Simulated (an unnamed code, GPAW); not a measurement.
# propane-1,3-diamine between two Pd chains: relaxation, then transmission at several levels, part 3 of 5

Wanted: T(E) of propane-1,3-diamine between two Pd chains at a relaxed geometry in two programs, beside the unrelaxed structure.

GPAW 26.7.0 and the unnamed code; unnamed-code plane waves; relaxation of the junction with the lead ends held; PAW set soft_1 (the session's first sound run).

So far, transmission at the Fermi level (one spin): step 3 (plane-wave reference (PBE)) 0.0182.

## (4) GPAW, dzp

The script solves lead and junction separately, takes H and S in the orbital basis, and joins semi-infinite leads through their self-energies; the dzp basis is the working standard.

This step: GPAW LCAO, PAW setups; Landauer transmission from Green's functions with principal layers (ASE), zero bias (GPAW 26.7.0).

The input, run.py:

```python
import json
import numpy as np
from ase import Atoms
from ase.transport.calculators import TransportCalculator
from gpaw import GPAW, FermiDirac
from gpaw.lcao.tools import get_lcao_hamiltonian
from scipy.linalg import eigh

# The junction with lead layers at both ends, along the third cell vector
device = Atoms(
    ['Pd', 'Pd', 'Pd', 'Pd', 'Pd', 'Pd', 'Pd', 'Pd', 'H', 'H', 'N', 'H', 'H', 'C', 'H', 'H', 'C', 'C', 'H', 'H', 'N', 'H', 'H', 'Pd', 'Pd', 'Pd', 'Pd', 'Pd', 'Pd', 'Pd', 'Pd'],
    positions=[
        [4.98996, 4.50000, 1.25000],
        [4.98996, 4.50000, 3.75000],
        [4.98996, 4.50000, 6.25000],
        [4.98996, 4.50000, 8.75000],
        [4.98996, 4.50000, 11.25000],
        [4.98996, 4.50000, 13.75000],
        [3.92331, 4.50172, 15.99337],
        [4.80945, 4.50079, 18.36237],
        [3.41555, 3.69093, 20.41739],
        [3.42919, 5.32667, 20.42119],
        [4.03773, 4.50365, 20.42766],
        [5.49740, 3.60747, 21.64187],
        [5.51107, 5.37059, 21.64663],
        [4.85030, 4.49400, 21.67732],
        [3.34548, 3.61832, 22.97354],
        [3.35985, 5.38679, 22.97828],
        [4.01265, 4.49719, 22.97547],
        [4.85179, 4.48699, 24.27269],
        [5.51443, 5.36207, 24.30641],
        [5.49710, 3.59893, 24.30378],
        [4.04049, 4.49322, 25.52313],
        [3.43247, 5.31658, 25.53281],
        [3.41784, 3.68086, 25.53155],
        [4.81330, 4.48708, 27.58769],
        [3.92014, 4.51025, 29.95368],
        [4.98996, 4.50000, 32.19520],
        [4.98996, 4.50000, 34.69520],
        [4.98996, 4.50000, 37.19520],
        [4.98996, 4.50000, 39.69520],
        [4.98996, 4.50000, 42.19520],
        [4.98996, 4.50000, 44.69520]],
    cell=[[9.97992, 0.0, 0.0], [0.0, 9.0, 0.0], [0.0, 0.0, 45.9452]],
    pbc=True)

# One principal layer of the lead: the first 5 atoms of the device
lead = Atoms(
    ['Pd', 'Pd', 'Pd', 'Pd', 'Pd'],
    positions=[
        [4.98996, 4.50000, 1.25000],
        [4.98996, 4.50000, 3.75000],
        [4.98996, 4.50000, 6.25000],
        [4.98996, 4.50000, 8.75000],
        [4.98996, 4.50000, 11.25000]],
    cell=[[9.97992, 0.0, 0.0], [0.0, 9.0, 0.0], [0.0, 0.0, 12.5]],
    pbc=True)

settings = dict(mode='lcao', basis='dzp', xc='PBE', h=0.18,
                occupations=FermiDirac(0.1), maxiter=250,
                mixer=dict(beta=0.1, nmaxold=8, weight=100.0),
                convergence=dict(density=0.0001))
energies = np.arange(-2, 2 + 1e-9, 0.025)
eta = 0.0001
n1, n2 = 1, 1
# k and -k transmit alike, so half of the mesh across the current serves
mesh = [(i, j) for i in range(n1) for j in range(n2) if (i, j) <= (-i % n1, -j % n2)]
weights = np.array([1 if (i, j) == (-i % n1, -j % n2) else 2 for i, j in mesh]) / (n1 * n2)


def ground_state(atoms, size, txt):
    atoms.calc = GPAW(kpts={'size': size, 'gamma': True}, symmetry={'tolerance': 1e-3}, txt=txt, **settings)
    atoms.get_potential_energy()
    return atoms.calc.get_fermi_level()


def blocks(atoms, fermi, points, nz, cells):
    """H - E_F S and S between cell 0 and the cells above it, at each point across the current."""
    kz = np.arange(nz) / nz
    calc = atoms.calc.fixed_density(kpts=[(*k, z) for k in points for z in kz], symmetry='off', txt=None)
    H, S = get_lcao_hamiltonian(calc)
    H = (H - fermi * S).reshape(len(H), len(points), nz, *S.shape[1:])
    S = S.reshape(H.shape[1:])
    phases = [np.exp(-2j * np.pi * kz * R) / nz for R in cells]
    return [(np.einsum('skzij,z->ksij', H, p), np.einsum('kzij,z->kij', S, p)) for p in phases]


def pair(a, b):
    return np.block([[a, b], [b.T.conj(), a]])


def count_channels(h, s, cells, nk=240):
    """Half the number of times that the lead's bands cross each energy, unfolded to its shortest repeat."""
    b = len(h) // cells
    bands = []
    for k in (np.arange(nk + 1) + 0.5) / nk:
        hk, sk = h[:b, :b].copy(), s[:b, :b].copy()
        for R in range(1, cells):
            phase, block = np.exp(2j * np.pi * k * R), slice(R * b, (R + 1) * b)
            hk += h[:b, block] * phase + (h[:b, block] * phase).T.conj()
            sk += s[:b, block] * phase + (s[:b, block] * phase).T.conj()
        w, u = eigh(sk)
        x = u[:, w > 1e-5] / w[w > 1e-5]**0.5  # drop near-dependent combinations
        bands.append(np.r_[eigh(x.T.conj() @ hk @ x, eigvals_only=True), [1e9] * (w <= 1e-5).sum()])
    below = np.array(bands)[:, :, None] < energies
    return (below[1:] != below[:-1]).sum((0, 1)) / 2


fermi_lead = ground_state(lead, (1, 1, 9), 'lead.txt')
fermi_device = ground_state(device, (1, 1, 2), 'device.txt')
T, channels, eigen, tail, misfit, shifts = [], [], [], 0.0, 0.0, []
for first in range(0, len(mesh), 115):
    points = [(i / n1, j / n2) for i, j in mesh[first:first + 115]]
    (H0k, S0k), (H1k, S1k), (H2k, _) = blocks(lead, fermi_lead, points, 5, range(3))
    [(Hk, Sk)] = blocks(device, fermi_device, points, 2, [0])
    tail = max(tail, abs(H2k).max())
    for H0, S0, H1, S1, H, S in zip(H0k, S0k, H1k, S1k, Hk, Sk):
        n = len(S0)
        # Shift the lead onto the potential of the device's first layer
        shift = ((H[:, 0, 0] - H0[:, 0, 0]) / S0[0, 0]).real.mean()
        shifts.append(shift)
        misfit = max(misfit, abs(H[:, :n, :n] - H0 - shift * S0).max())
        Tk, Ck, Ek = [], [], []
        for s in range(len(H)):
            t = s % len(H0)  # a lead without moments serves both spins
            h1, s1 = pair(H0[t] + shift * S0, H1[t] + shift * S1), pair(S0, S1)
            leads = dict(h1=h1, s1=s1, energies=energies, eta=eta, eta1=eta, eta2=eta)
            calc = TransportCalculator(h=H[s], s=S, eigenchannels=3, **leads)
            Tk.append(calc.get_transmission())
            Ek.append(np.sort(calc.eigenchannels_ne, axis=0)[::-1])
            Ck.append(count_channels(h1, s1, 10))
        T.append(Tk)
        channels.append(Ck)
        eigen.append(Ek)
T, channels = np.array(T), np.array(channels)
mean, open_channels = np.einsum('kse,k->se', T, weights), np.einsum('kse,k->se', channels, weights)

print(f'basis functions: device {len(S)}, principal layer {n}')
print(f'Fermi level: lead {fermi_lead:.4f} eV, device {fermi_device:.4f} eV; lead shifted by {np.mean(shifts):.4f} eV')
print(f'largest coupling past the next layer {tail:.2e} eV, largest misfit of the first layer {misfit:.3f} eV')
print('  E-E_F (eV)   ' + 'T (one spin)  channels')
for e, t, c in zip(energies, mean.T, open_channels.T):
    print(f'{e:10.3f}  ', *[f'{x:11.4e}' for x in t], *[f'{x:9.4f}' for x in c])

kT = 8.617333e-5 * 300
fine = np.linspace(energies[0], energies[-1], 4001)
both = np.exp(np.interp(fine, energies, np.log(np.maximum(mean.sum(0) * 2 / len(mean), 1e-30))))
fermi = lambda mu: 1 / (1 + np.exp(np.clip((fine - mu) / kT, -200, 200)))
slope = fermi(0) * (1 - fermi(0)) / kT
G = np.trapezoid(both * slope, fine) / 2
seebeck = -np.trapezoid(both * slope * fine, fine) / (2 * G * 300) * 1e6
print(f'conductance at 300 K: {G:.5g} G0 a cell; thermopower {seebeck:.4g} uV/K')
bias = [0.1, 0.2, 0.5, 1.0, 1.5, 2.0]
current = [38.74 * np.trapezoid(both * (fermi(V / 2) - fermi(-V / 2)), fine) for V in bias]
for V, I in zip(bias, current):
    print(f'current from the zero-bias T(E) at {V} V: {I:.5g} uA')
zero = abs(energies).argmin()
json.dump(dict(energies=energies.tolist(), T=mean.tolist(), channels=open_channels.tolist(), G=G, seebeck=seebeck,
               bias=bias, current=current, tail=tail, misfit=misfit, shift=np.mean(shifts), n_device=len(S), n_lead=n,
               fermi=[fermi_lead, fermi_device], energy=device.get_potential_energy(),
               moments=device.get_magnetic_moments().tolist(), mesh=mesh, weights=weights.tolist(),
               T_k=T[:, :, zero].tolist(), eigen=np.array(eigen[0]).tolist()), open('result.json', 'w'))
```

Started as:

```sh
> OMP_NUM_THREADS=1 OPENBLAS_NUM_THREADS=1 python run.py
```

Output:

```text
basis functions: device 547, principal layer 135
Fermi level: lead -4.1197 eV, device -3.6247 eV; lead shifted by -0.0011 eV
largest coupling past the next layer 1.07e-04 eV, largest misfit of the first layer 0.071 eV
  E-E_F (eV)   T (one spin)  channels
    -2.000    1.6813e-03    3.0000
    -1.975    1.7113e-03    3.0000
    -1.950    1.7488e-03    3.0000
    -1.925    1.7958e-03    3.0000
    -1.900    1.8496e-03    3.0000
    -1.875    1.9207e-03    3.0000
    -1.850    2.0042e-03    3.0000
    -1.825    2.1035e-03    3.0000
    -1.800    2.2214e-03    3.0000
    -1.775    2.3607e-03    3.0000
    -1.750    2.5254e-03    3.0000
    -1.725    2.7198e-03    3.0000
    -1.700    2.9496e-03    3.0000
    -1.675    3.2220e-03    3.0000
    -1.650    3.5456e-03    3.0000
    -1.625    3.9317e-03    3.0000
[...]
1.825    7.2136e-03    1.0000
     1.850    7.5023e-03    1.0000
     1.875    7.8454e-03    1.0000
     1.900    8.2544e-03    1.0000
     1.925    8.7446e-03    1.0000
     1.950    9.3356e-03    1.0000
     1.975    1.0053e-02    1.0000
     2.000    1.0932e-02    1.0000
conductance at 300 K: 0.018246 G0 a cell; thermopower -15.27 uV/K
current from the zero-bias T(E) at 0.1 V: 0.14283 uA
current from the zero-bias T(E) at 0.2 V: 0.29412 uA
current from the zero-bias T(E) at 0.5 V: 0.8345 uA
current from the zero-bias T(E) at 1.0 V: 1.9715 uA
current from the zero-bias T(E) at 1.5 V: 2.7962 uA
current from the zero-bias T(E) at 2.0 V: 3.1322 uA
```

This step gave:

* conductance: 0.01825 G₀
* largest coupling past the next principal layer: 1.07e-4 eV
* largest misfit of the first principal layer: 0.07108 eV
* shift that aligns the lead: -0.001084 eV
* basis functions of the junction: 547
* basis functions of a principal layer: 135
* transmission at the Fermi level (one spin): 0.01778

One spin. Table of transmission, zone mean by energy, zero at the Fermi level:

```csv
energy (eV),"transmission, zone mean"
-2.000,0.00168
-1.800,0.00222
-1.600,0.00439
-1.400,0.0143
-1.200,0.0556
-1.125,0.0666
-1.000,0.0146
-0.800,0.00615
-0.600,0.0404
-0.475,0.0867
-0.400,0.0302
-0.300,0.0624
-0.200,0.0223
0.000,0.0178
0.125,0.0300
0.200,0.0205
0.400,0.0127
0.600,0.00968
0.800,0.00803
1.000,0.00697
1.200,0.00627
1.400,0.00592
1.600,0.00600
1.800,0.00697
2.000,0.0109
```

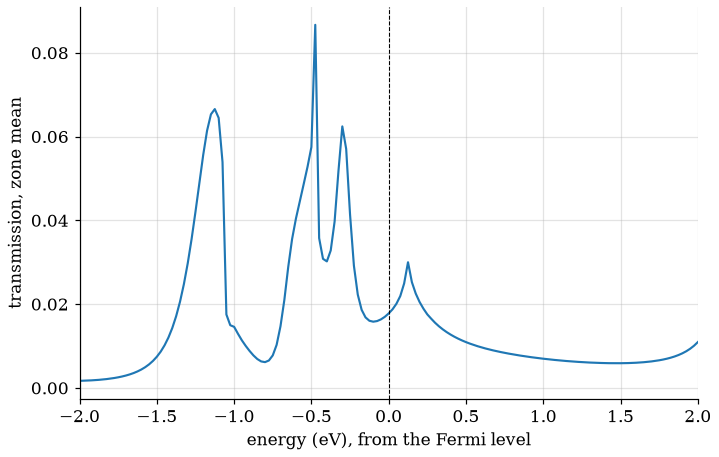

Transmission, zone mean against energy.

Crossings of the lead's bands, unfolded to its shortest repeat. The open channels, zone mean by energy, zero at the Fermi level:

```csv
energy (eV),"open channels, zone mean"
-2.0000,3
-1.7500,3
-1.5000,3
-1.2500,3
-1.0000,5
-0.7500,5
-0.5000,5
-0.2500,4
0.0000,4
0.2500,1
0.5000,1
0.7500,1
1.0000,1
1.2500,1
1.5000,1
1.7500,1
2.0000,1
```

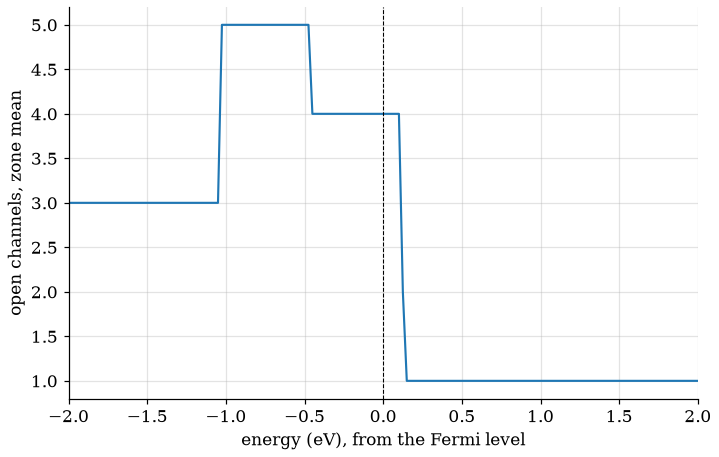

Open channels, zone mean, plotted against energy.

Not self-consistent under bias; the bias window is split evenly. The current through one cell, from the zero-bias transmission by bias:

```csv
bias (V),"current through one cell, from the zero-bias transmission (μA)"
0.100,0.143
0.200,0.294
0.500,0.834
1.000,1.97
1.500,2.80
2.000,3.13
```

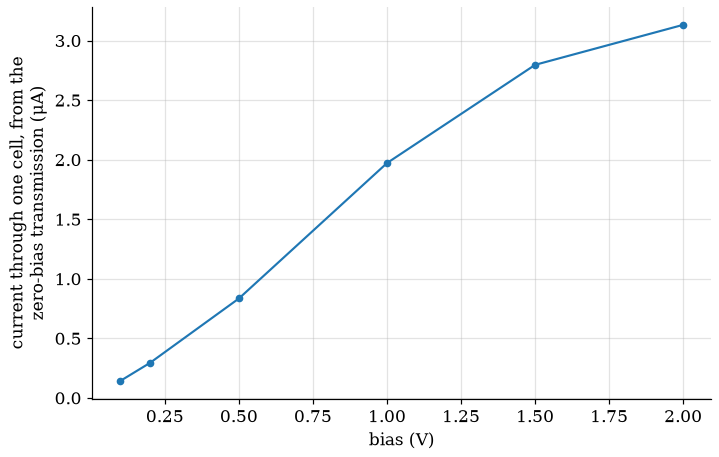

Current through one cell, from the zero-bias transmission, plotted against bias.

Transmission of the three most open eigenchannels against energy, zero at the Fermi level:

```csv
energy (eV),channel 1,channel 2,channel 3
-2.000,0.00168,2.3e-7,1.0e-10
-1.800,0.00222,1.4e-6,0
-1.600,0.00439,3.1e-6,1.3e-8
-1.400,0.0143,2.7e-6,1.1e-7
-1.200,0.0556,6.3e-7,3.1e-7
-1.000,0.0146,1.0e-5,5.1e-7
-0.800,0.00605,9.3e-5,3.8e-6
-0.600,0.0403,6.4e-5,1.5e-5
-0.400,0.0302,1.6e-5,3.0e-6
-0.200,0.0219,3.2e-4,5.3e-5
0.000,0.0177,2.1e-5,1.2e-5
0.200,0.0205,0,0
0.400,0.0127,1.5e-12,0
0.600,0.00968,6.9e-12,0
0.800,0.00803,2.1e-11,0
1.000,0.00697,5.3e-11,0
1.200,0.00627,1.2e-10,0
1.400,0.00592,2.8e-10,0
1.600,0.00600,6.5e-10,0
1.800,0.00697,1.5e-9,0
2.000,0.0109,3.2e-9,0
```

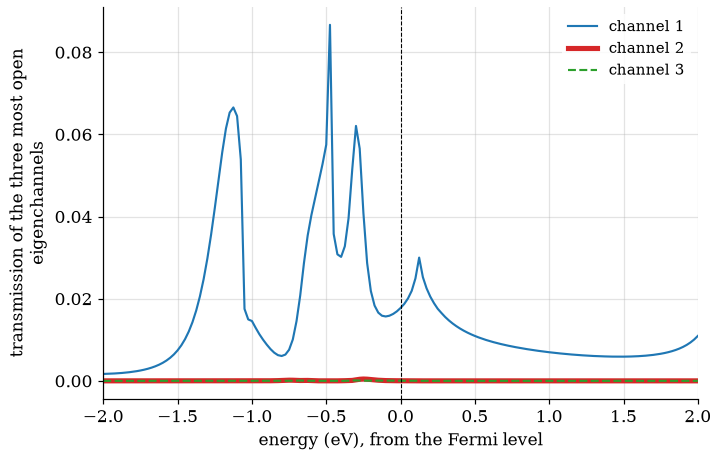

Transmission of the three most open eigenchannels against energy.

At the Fermi level T is 0.0178 against 0.0182 in plane waves. Couplings past the next layer reach 1.1e-4 eV, small enough to drop; the matrix elements of the cell's first layer differ from the bulk lead's by up to 0.071 eV. That layer keeps its own values in the calculation, and only beyond it is the lead taken as perfect. The Fermi levels of lead and junction count from different zeros of potential, one for each periodic cell; with both set to zero, the small remaining shift is what aligns them. By hand: G = 0.01825 × 77.48 μS = 1.41 μS, a resistance of 707 kΩ; at 0.1 V a linear junction would pass 0.141 μA, and the integral over the bias window gives 0.143 μA.

## (5) GPAW, szp: basis = "szp(dzp)"

The second zeta is dropped, the polarisation orbitals stay.

Changes to run.py since step 4:

```diff
@@ -58,3 +58,3 @@
 
-settings = dict(mode='lcao', basis='dzp', xc='PBE', h=0.18,
+settings = dict(mode='lcao', basis='szp(dzp)', xc='PBE', h=0.18,
                 occupations=FermiDirac(0.1), maxiter=250,
```

Output:

```text
basis functions: device 325, principal layer 75
Fermi level: lead -4.2819 eV, device -3.8134 eV; lead shifted by -0.0015 eV
largest coupling past the next layer 1.09e-04 eV, largest misfit of the first layer 0.052 eV
  E-E_F (eV)   T (one spin)  [channel counts left out]
    -2.000    7.6712e-04
    -1.975    7.9864e-04
    -1.950    8.3374e-04
[...]
1.975    7.7056e-03
     2.000    7.7291e-03
conductance at 300 K: 0.016475 G0 a cell; thermopower -7.608 uV/K
current from the zero-bias T(E) at 0.1 V: 0.1263 uA
current from the zero-bias T(E) at 0.2 V: 0.24547 uA
current from the zero-bias T(E) at 0.5 V: 0.63601 uA
current from the zero-bias T(E) at 1.0 V: 1.6855 uA
current from the zero-bias T(E) at 1.5 V: 2.5279 uA
current from the zero-bias T(E) at 2.0 V: 2.8511 uA
```

Numbers from this step:

* conductance: 0.01647 G₀
* largest coupling past the next principal layer: 1.09e-4 eV
* largest misfit of the first principal layer: 0.05249 eV
* shift that aligns the lead: -0.001507 eV
* basis functions of the junction: 325
* basis functions of a principal layer: 75
* transmission at the Fermi level (one spin): 0.01662

One spin. The transmission, zone mean by energy, zero at the Fermi level:

```csv
energy (eV),"transmission, zone mean"
-2.000,7.7e-4
-1.800,0.00120
-1.600,0.00288
-1.400,0.0112
-1.200,0.0472
-1.175,0.0538
-1.000,0.00778
-0.800,0.00783
-0.625,0.0468
-0.600,0.0435
-0.400,0.0372
-0.300,0.0829
-0.200,0.0166
0.000,0.0166
0.200,0.0119
0.400,0.00972
0.600,0.00896
0.800,0.00844
1.000,0.00800
1.200,0.00767
1.400,0.00747
1.600,0.00742
1.800,0.00753
2.000,0.00773
```

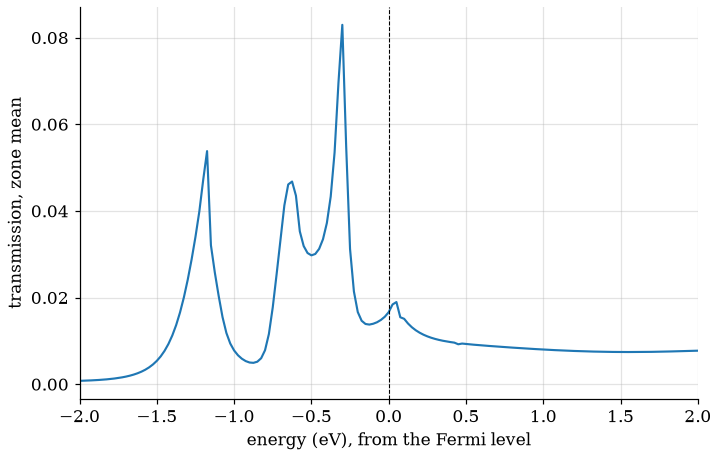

Transmission, zone mean against energy.

The conductance, 0.0165 G₀, lies 10 % below that of the dzp run.

## (6) Minimal basis

One function for each valence shell of the setup, as for a first survey of a large system.

Changes to run.py since step 5:

```diff
@@ -58,3 +58,3 @@
 
-settings = dict(mode='lcao', basis='szp(dzp)', xc='PBE', h=0.18,
+settings = dict(mode='lcao', basis='sz(dzp)', xc='PBE', h=0.18,
                 occupations=FermiDirac(0.1), maxiter=250,
```

Output:

```text
basis functions: device 222, principal layer 60
Fermi level: lead -4.2986 eV, device -3.7892 eV; lead shifted by -0.0038 eV
largest coupling past the next layer 1.08e-04 eV, largest misfit of the first layer 0.049 eV
  E-E_F (eV)   T (one spin)  [channel counts left out]
    -2.000    5.0249e-04
    -1.975    5.2150e-04
    -1.950    5.4358e-04
[...]
1.975    8.8924e-03
     2.000    8.9909e-03
conductance at 300 K: 0.016591 G0 a cell; thermopower -12.68 uV/K
current from the zero-bias T(E) at 0.1 V: 0.12778 uA
current from the zero-bias T(E) at 0.2 V: 0.24877 uA
current from the zero-bias T(E) at 0.5 V: 0.60517 uA
current from the zero-bias T(E) at 1.0 V: 1.3842 uA
current from the zero-bias T(E) at 1.5 V: 2.0982 uA
current from the zero-bias T(E) at 2.0 V: 2.3556 uA
```

This step gave:

| Property | Result |
| --- | --- |
| conductance | 0.01659 G₀ |
| largest coupling past the next principal layer | 1.08e-4 eV |
| largest misfit of the first principal layer | 0.04939 eV |
| shift that aligns the lead | -0.003773 eV |
| basis functions of the junction | 222 |
| basis functions of a principal layer | 60 |
| transmission at the Fermi level (one spin) | 0.01625 |

The conductance, 0.0166 G₀, lies 9.1 % below that of the dzp run.

[end of part 3 of 5]

[Logs are printed without paths, hosts, clocks, repeated set-up lines and the standing remarks that a program may print on its own settings, such as how far it seeks lower states.]

[Hosts, paths, dates, database ids (printed as entryN), source tags and the programs' standing remarks are cut or masked in the printed files.]
